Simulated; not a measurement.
## SrMn: single-point calculation

SrMn (R-3m, 2 atoms in the cell), computed with DFT PBE, scalar-relativistic, plane waves, PAW, spin-polarised.

The structure was built on a prototype by a generator; it need not be a known phase. It belongs to a series of runs on one base structure; here: CuPt (L1_1) type (R-3m, No. 166). Figures and captions count atoms from 1; the log counts them from 0 in places.

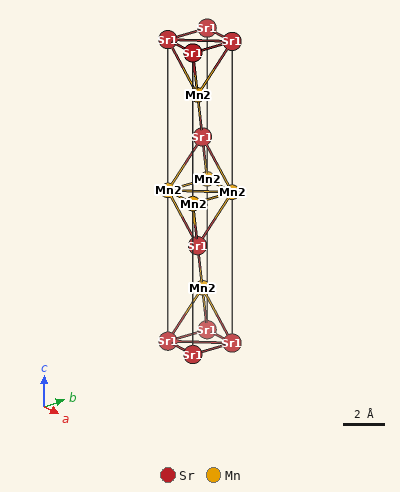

Figure 1. The input geometry (ball-and-stick view of the cell 3 times as large as that of the calculation, set on its symmetry axes, seen slightly off an axis; atoms are numbered from 1 in the order of the input). Near neighbours in the crystal (not all of them lie inside the picture): Sr has 6 Mn at 3.13 Å and 6 Sr at 3.18 Å; Mn has 6 Mn at 3.18 Å and 6 Sr at 3.13 Å.

## Input file
```yaml
crystal:
  lattice:
    - [1.5886665691, 0.9172170713, 5.06019722]
    - [-1.5886665691, 0.9172170713, 5.06019722]
    - [0.0, -1.8344341426, 5.06019722]
  atoms:
    - { symbol: Sr, position: [0.0, 0.0, 0.0] }
    - { symbol: Mn, position: [0.5, 0.5, 0.5], spin: 4.0 }
basis:
  ecutwfc: 420
kpoints:
  mp_grid: { grid: [6, 6, 6] }
hamiltonian:
  xc: pbe
scf:
  occupations: { method: gaussian, width: 0.1 }
  lower_state_search: "off"
output:
  forces: true
  stress: true
  eigenvalues: true
  populations: true
magnetization:
  spin_polarized: true
```

Machine: 1 thread of Arm Neoverse V1, 24 GiB of memory available, shared host.

Launch command:
```bash
dft run input.yaml --threads 1 --pin off --max-ram 2560MiB --backend cpu --events-out ev --progress --plain --runs-dir out
```

## Log
```
basis.fft_grid_basis auto: the FFT boxes are laid along the combinations [[1, 0, -1], [0, 1, -1], [0, 0, 1]] of the cell's own vectors, 3.177, 3.177 and 5.382 Å long. The dense box has 24×24×36 points. Along the cell's own vectors, as sized, it would have 36×36×36, 2.25 times as many. Of the 12 symmetry operations that the crystal satisfies within crystal.symmetry.tolerance (time reversal apart; of a slab, those that keep its plane) the dense box along the cell's own vectors carries 12, and the one as laid loses 8 of those. basis.fft_grid_basis: typed keeps the cell's own vectors: state it where this run's energies or levels are differenced outside the engine with another run's, or held beside a run that keeps those vectors.
Engine: dft, aarch64-unknown-linux-gnu
Pseudopotentials: kind: paw
Pseudopotential: Sr, paw, valence charge 10, recommended cutoff 420 eV (normal), Sr.paw
Pseudopotential: Mn, paw, valence charge 15, recommended cutoff 420 eV (normal), Mn.paw
Functional definition: PBE
  parameter kappa = 0.804
  parameter beta = 0.06672455060314922
  exchange = pbe_x(kappa = kappa, mu = beta*pi^2/3)
  correlation = pbe_c(beta = beta)
Crystal: 2 atoms, lattice volume = 44.241 Å³
Basis set: ecut = 420 eV, 857 PW (Γ), FFT grids on a1−a3, a2−a3, a3, exchange–correlation on 48×48×72 points (8 copies of the dense FFT grid, shifted against one another)
Bands: 19, of which v1, the nominal top of the filled ones, is band 13 counted from 1 (12 counted from 0)
Symmetry: 12 space group operations
Space group: R-3m (ITA 166), of the structure as read, at distance tolerance 3.5e-5 Å
Magnetic group: BNS 166.97 (UNI 1327), of the structure as read, at distance tolerance 3.5e-5 Å
k-points: 32 of 216
Non-local potential: Sr, projectors of the file, l = 0: 3, l = 1: 2, l = 2: 2
Non-local potential: Mn, projectors of the file, l = 0: 3, l = 1: 2, l = 2: 3, l = 3: 1
PAW form: soft (Blöchl's): semilocal exchange-correlation on the pseudo side does not see the compensation charge
PAW one-centre angular grid: Sr, 110 points (default); XC on 64 Gauss nodes
PAW one-centre angular grid: Mn, 590 points (default); XC on 64 Gauss nodes
Initial density: superposition of atomic densities (chi_scale 0.1, normalization cell)
Starting moments: Σ|m| = 4 μB on 1 of 2 sites
Initial wavefunctions: pseudopotential atomic-orbital guess
Functional: x = pbe(κ = 0.804, μ = 0.2195149727645171), c = pbe(β = 0.06672455060314922)
iter 1 solved again at ethr=2.56e-3 eV; its pass at ethr=3.10e-3 eV (dr2=6.40e-1 eV) is discarded
SCF iter   1: F=—  HF=-7440.746493 eV  |F-HF|=—  |Δ(HF+E_count)|=         —  Δρ=2.46e-2 (↑1.55e-2 ↓2.46e-2)  dr2=5.94e-1  dr2_m=3.85e-2  M=3.467 μB ∫|m|=3.958 μB  β_m=0.30  ethr=2.56e-3  ⟨swp⟩=1.0  Hψ=8692  notcnv=0
Mixer restart at iter 1: flushing history
preconditioner: auto → Kerker (q_TF=auto, 2.481 Å⁻¹)  [metal: Δε(μ)=0.017 eV  Ē_g=10.990 eV  σ=0.100 eV  W_gap=0.10  n_scr=14 (ndim 8)  ℏωp=21.6 eV  f_vac=0.000  D(μ)=1.92/eV (n_scr^D=16)]
spin=Collinear: Kerker preconditioning applied to the charge; magnetization (m = ρ↑ − ρ↓) channel mixes plain (no charge-response kernel on spin).
spin-set hold released at iteration 1 (the charge has settled, or the pull on large starting moments outlasts its swing): the magnetisation degrees of freedom join the quasi-Newton model from the next iteration; the mixer history was flushed
SCF iter   2: F=—  HF=-7440.728124 eV  |F-HF|=—  |Δ(HF+E_count)|=   1.84e-2  Δρ=9.15e-3 (↑8.21e-3 ↓9.15e-3)  dr2=4.62e-2  dr2_m=1.72e-2  M=3.501 μB ∫|m|=4.082 μB  β_m=0.32  ethr=2.37e-3  ⟨swp⟩=2.2  Hψ=1776  notcnv=0
SCF iter   3: F=—  HF=-7440.742189 eV  |F-HF|=—  |Δ(HF+E_count)|=   1.41e-2  Δρ=8.34e-3 (↑5.45e-3 ↓8.34e-3)  dr2=3.33e-2  dr2_m=1.12e-2  M=3.453 μB ∫|m|=4.090 μB  β_m=0.43  ethr=1.85e-4  ⟨swp⟩=2.0  Hψ=1823  notcnv=0  defer=4
SCF iter   4: F=—  HF=-7440.766352 eV  |F-HF|=—  |Δ(HF+E_count)|=   2.42e-2  Δρ=3.31e-3 (↑2.65e-3 ↓3.31e-3)  dr2=6.66e-3  dr2_m=2.09e-3  M=3.395 μB ∫|m|=4.159 μB  β_m=0.73  ethr=1.33e-4  ⟨swp⟩=2.0  Hψ=1989  notcnv=0  defer=4
SCF iter   5: F=—  HF=-7440.773665 eV  |F-HF|=—  |Δ(HF+E_count)|=   7.31e-3  Δρ=5.10e-4 (↑4.91e-4 ↓5.10e-4)  dr2=2.60e-4  dr2_m=5.22e-5  M=3.328 μB ∫|m|=4.199 μB  β_m=0.81  ethr=2.67e-5  ⟨swp⟩=2.0  Hψ=2246  notcnv=0  defer=5
SCF iter   6: F=—  HF=-7440.773835 eV  |F-HF|=—  |Δ(HF+E_count)|=   1.71e-4  Δρ=3.26e-4 (↑3.14e-4 ↓3.26e-4)  dr2=2.78e-4  dr2_m=4.16e-6  M=3.321 μB ∫|m|=4.205 μB  β_m=0.86  ethr=1.04e-6  ⟨swp⟩=2.4  Hψ=1935  notcnv=0  defer=6
SCF iter   7: F=—  HF=-7440.773839 eV  |F-HF|=—  |Δ(HF+E_count)|=   4.01e-6  Δρ=9.10e-5 (↑9.10e-5 ↓4.07e-5)  dr2=7.31e-6  dr2_m=1.28e-6  M=3.320 μB ∫|m|=4.210 μB  β_m=0.93  ethr=1.04e-6  ⟨swp⟩=1.2  Hψ=1213  notcnv=0  defer=6
SCF iter   8: F=—  HF=-7440.773838 eV  |F-HF|=—  |Δ(HF+E_count)|=   9.51e-7  Δρ=3.14e-5 (↑3.14e-5 ↓1.86e-5)  dr2=1.31e-7  dr2_m=2.28e-7  M=3.321 μB ∫|m|=4.211 μB  β_m=0.97  ethr=2.92e-8  ⟨swp⟩=2.1  Hψ=1525  notcnv=0  defer=7
iter 9 met the thresholds in force, and the SCF goes on: an eigenvalue changes by 1.43 meV, over its tolerance of 0.50 meV (output.eigenvalues, Limitations)
SCF iter   9: F=-7440.773839 eV  HF=-7440.773839 eV  |F-HF|=2.78e-8  |Δ(HF+E_count)|=   3.69e-7  Δρ=1.15e-5 (↑1.15e-5 ↓4.79e-6)  dr2=8.01e-8  dr2_m=1.39e-8  M=3.320 μB ∫|m|=4.212 μB  β_m=0.98  ethr=4.00e-10  ⟨swp⟩=7.7  Hψ=5690  notcnv=0
SCF iter  10: F=-7440.773839 eV  HF=-7440.773839 eV  |F-HF|=2.48e-9  |Δ(HF+E_count)|=   4.66e-8  Δρ=2.31e-6 (↑2.31e-6 ↓1.04e-6)  dr2=4.42e-9  dr2_m=6.52e-10  M=3.320 μB ∫|m|=4.212 μB  ethr=3.20e-10  ⟨swp⟩=2.8  Hψ=3855  notcnv=0
SCF 1 converged in 10 iterations: F = -7440.773839 eV  dr2 = 4.42e-9
  greatest PAW one-centre occupation: 1.002 electrons in one spin orbital (limit 2), on the Mn atom at site 1 (counted from 0), in its partial waves of l = 1
```

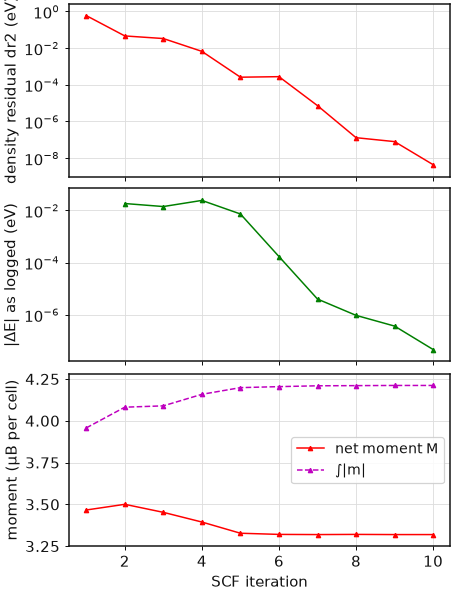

Figure 2. Convergence of the self-consistent field: density residual dr2, size of the energy change and magnetic moment against the SCF iteration. The residual falls almost steadily, with no more than small rises. The net moment goes from 3.5 to 3.3 μB per cell.

```
SCF converged after 10 iterations
an eigenvalue changed by more than its tolerance at an iteration that met the thresholds in force, so the SCF went on 1 time: the last check found none over its tolerance
Magnetization: 3.3203 μB (14.1601 up, 10.8399 down)
Absolute magnetization: 4.2121 μB (∫|ρ↑−ρ↓|, with the PAW one-centre terms)
Spin contamination: 0.3913 ħ² per cell (⟨S²⟩ above its minimum at these occupations)
Per-site moments (μB) at R_I (Å): [(-0.21615970692544728, 1.2891233901581258), (3.69916532970491, 1.2891233901581258)]
Free energy (F): -7440.773839 eV
Harris-Foulkes:  -7440.773839 eV  (|F-HF|=2.48e-9)
Internal energy: -7440.765834 eV  (E = F + TS)
E sigma→0 (E₀):  -7440.769836 eV
Entropy (-TS):   -0.008005 eV (-4.003 meV/atom)
Fermi energy:    11.794116 eV
--- Per-component energies (eV) ---
  E_band       = -342.076478
  E_kinetic    = 551.288727
  E_local      = -2920.864461  (includes V_loc(G=0)·N_el)
  E_nonlocal   = 451.992867
  E_hartree    = 1114.564566
  E_xc         = -286.155274
  E_vxc        = -306.519228  (∫ρ·V_xc dr)
  E_paw        = -3999.800434  (= ΣΔE_a)
  E_vpaw       = -347.100354  (= ΣTr[D̂ρ^β])
  E_aug_tail   = -0.000011  (compensation charges beyond the density's cutoff)
  E_ewald      = -2351.791815
  E_smearing   = -0.008005  (= −TS)
  E_closure    = -0.000000  (closes the sum)
  Σ components = -7440.773839   (vs F -7440.773839, Δ=0.00e0)
--- Forces (eV/Å), atoms counted from 1 ---
  atom   1  Sr     0.00000000     0.00000000     0.00000000
  atom   2  Mn     0.00000000     0.00000000     0.00000000
  max |Σ_I F_I| component: 1.01e-28 eV/Å
--- Stress (GPa, compression-positive) ---
       11.703452       0.000000       0.000000
        0.000000      11.703452      -0.000000
        0.000000      -0.000000       5.320169
  P = ⅓ Tr σ = 9.5757 GPa (95.757 kbar)
--- Band table (eV; the first three rows and the last of 64) ---
  k-point 0 ↑: bands = ["-69.0366", "-37.7822", "-37.7822", "-37.7630", "-23.6502", "-5.7127", "-4.7266", "-4.7266", "6.1486", "8.9628", "9.5863", "9.5863", "9.8932", "9.8932", "12.2600", "13.3793", "15.9135", "15.9135", "19.3586"]
  k-point 1 ↑: bands = ["-69.0357", "-37.7917", "-37.7846", "-37.7618", "-23.5686", "-5.6184", "-5.2951", "-4.8464", "6.8383", "9.2464", "9.4734", "9.6750", "9.7559", "9.9082", "12.6479", "13.3118", "14.9168", "16.8547", "18.5458"]
  k-point 2 ↑: bands = ["-69.0340", "-37.8106", "-37.7895", "-37.7595", "-23.3995", "-6.3015", "-5.4211", "-5.0754", "8.3821", "9.3179", "9.3538", "9.7594", "9.8153", "10.2545", "11.7882", "12.9495", "15.4902", "17.3034", "17.8374"]
  k-point 31 ↓: bands = ["-65.1828", "-34.1486", "-33.9120", "-33.9120", "-23.7680", "-5.9094", "-4.8720", "-4.8720", "8.2020", "8.8763", "12.0945", "12.9054", "12.9054", "13.3532", "13.5188", "13.5188", "15.2973", "15.2973", "18.8973"]
--- Löwdin populations: 2 sites ---
  site symbol       q [e]    m [muB]
     0     Sr      8.9480    -0.1468
     1     Mn     15.0789     3.8217
  spilling = 0.038924 (of n_electrons = 25.000000)
```

## File populations.tsv
```
# site	symbol	l	j	q_up	q_dn
# orbitals = lowdin
# n_electrons = 25.000000
# spilling = 0.038924
0	Sr	0_4S	-	0.977845	0.979689
0	Sr	0_5S	-	0.439381	0.588433
0	Sr	1_4P	-	2.983375	2.979298
1	Mn	0_3S	-	0.999524	0.999680
1	Mn	0_4S	-	0.633251	0.606054
1	Mn	1_3P	-	2.999177	2.998868
1	Mn	2_3D	-	4.818317	1.024008
```

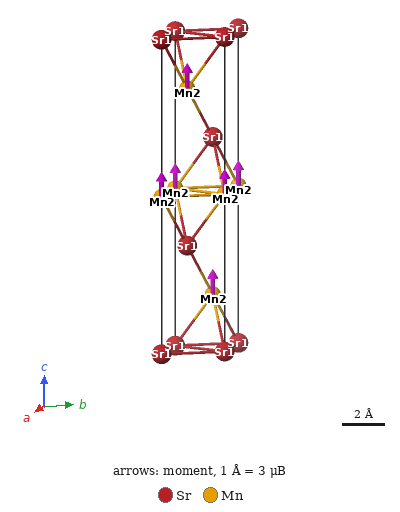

Figure 3. Magnetic moments of the sites as pink arrows (ball-and-stick view of the cell 3 times as large as that of the calculation, set on its symmetry axes, seen slightly off an axis; atoms are numbered from 1 in the order of the input); small moments hardly show. The run is collinear, so the axis drawn is arbitrary. Site moments: Mn2 (3.70 μB); Sr1 (−0.22 μB). They are counted near the atoms and needn't add up to the moment of the cell.

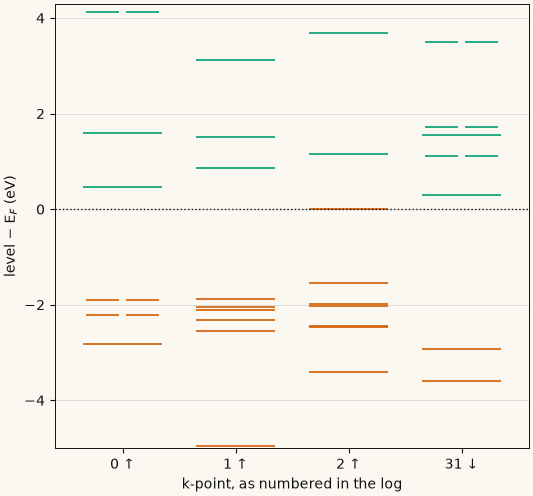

Figure 4. Kohn–Sham levels near the Fermi level (dotted) at the few k-points that the log prints; levels within 0.02 eV of each other stand side by side. The system is metallic on the full mesh.

## Summary

| quantity | value |
| --- | --- |
| outcome | converged |
| space group (tolerance 0.01 Å) | R-3m (166) |
| electrons treated | 25 |
| free energy | −7440.7738 eV |
| Fermi energy | 11.794 eV |
| gap on the k-point mesh | none (metallic) |
| net moment of the cell | 3.32 μB |
| integrated absolute moment | 4.21 μB |
| pressure | 9.58 GPa |
| largest force (length of the vector) | under 0.001 eV/Å |
| wall time | 5.5 s |
| peak memory | 0.32 GiB |
